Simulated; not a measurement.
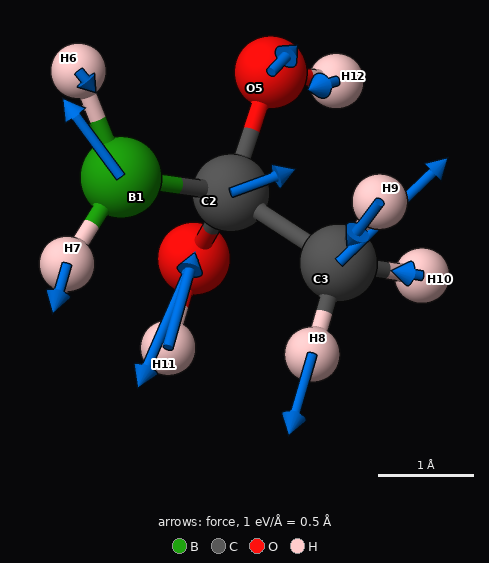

Starting geometry of C2H7BO2 (coarse preliminary run) with the computed forces as blue arrows. Style: ball-and-stick. Shown at a tilt.

The start comes from a force field.

Theory: RKS PBE-D4/def2-SVP. Set-up: force threshold 0.03 eV/Å; at most 200 steps.

### What follows when this structure is relaxed?

It isn't relaxed: the largest force vector, on a C atom, is 3.23 eV/Å. The final displacements have little in common with the starting forces (cosine between the two patterns 0.14). Over 12 accepted moves (16 points after the start) the energy falls by 0.899 eV. Largest force component: 2.2 eV/Å at the start, 0.0048 eV/Å at the end. The line search rejected the trial steps at points 8, 11, 13, 15 of the run, counted from 0. An H atom moves most after the best rigid fit: 0.89 Å. Largest moves by element: H 0.89 Å, O 0.73 Å, C 0.43 Å, B 0.34 Å. Near-neighbour distances that change, for instance: B–O 2.475 → 1.618 Å, C–O 1.429 → 1.728 Å, H–O 1.043 → 0.978 Å, C–O 1.398 → 1.342 Å. New bonds form: B–O (2.47 → 1.62 Å). Bond angles that change, for instance: B–C–C 108.0° → 125.1°, B–C–O 108.8° → 119.2°, C–B–H 122.8° → 117.8°. Cost: 22 s on 4 threads of Arm Neoverse V1 (shared host).
